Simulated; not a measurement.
```sh
dft run in.yaml --threads 4 --pin off --events-out ev --progress --plain --max-ram 9574MiB
```

```yaml
crystal:
  periodic: [false, false, false]
  atoms:
    - {symbol: Al, position_ang: [-1.335143, 0.695890, 0.584365]}
    - {symbol: N, position_ang: [-0.151378, -0.372378, -0.193559]}
    - {symbol: C, position_ang: [0.536519, -1.440028, 0.489721]}
    - {symbol: C, position_ang: [0.252573, -0.252745, -1.572855]}
    - {symbol: H, position_ang: [-2.012022, 1.812585, -0.312240]}
    - {symbol: H, position_ang: [-1.679078, 0.420615, 2.105877]}
    - {symbol: H, position_ang: [0.773286, 2.253931, 1.190631]}
    - {symbol: H, position_ang: [0.337456, 2.753664, 1.539411]}
    - {symbol: H, position_ang: [0.207982, -1.509478, 1.529419]}
    - {symbol: H, position_ang: [0.348671, -2.412682, 0.012551]}
    - {symbol: H, position_ang: [1.625816, -1.286519, 0.490905]}
    - {symbol: H, position_ang: [-0.286883, 0.559777, -2.065325]}
    - {symbol: H, position_ang: [0.053130, -1.176915, -2.134251]}
    - {symbol: H, position_ang: [1.329072, -0.045718, -1.664652]}
basis:
  gaussian: {orbitals: STO-3G}
hamiltonian: {xc: pbe, dispersion: d4}
```

What structure does this define?

Formula C2H10AlN. Judged by distances it falls into 2 fragments: C2H8AlN, H2. This geometry has Cs symmetry. Coordination: 1 Al trigonal planar; 1 N trigonal planar; 2 C tetrahedral.

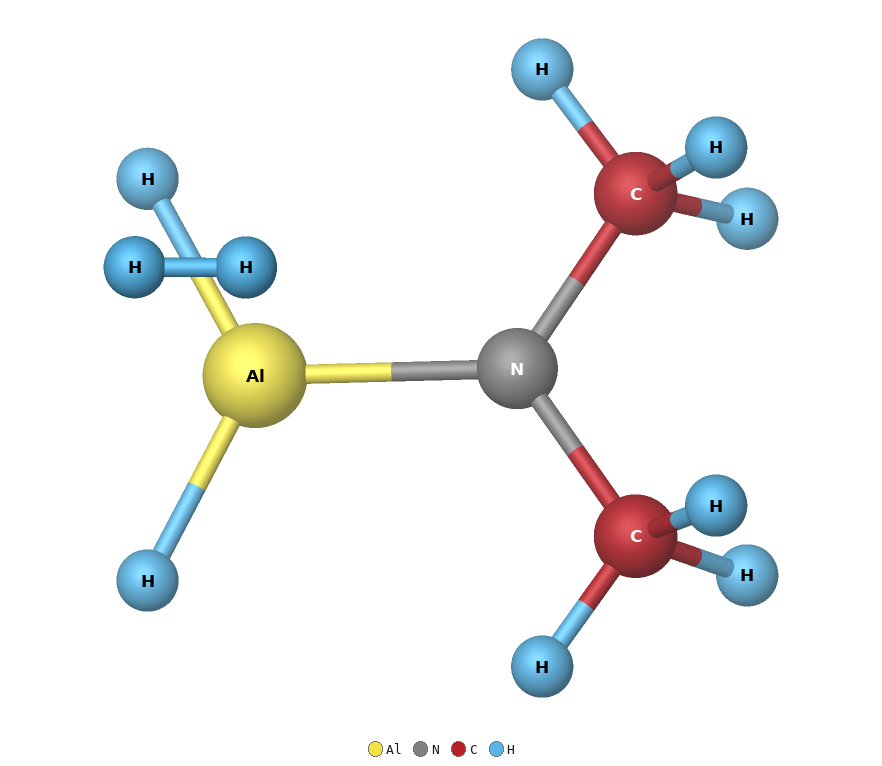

Run time: the PBE-D4/STO-3G run behind this (14 atoms in its input) took 0.5 s on 4 threads of Arm Neoverse V1. The host was shared, so the time is rough. The program was a development build.
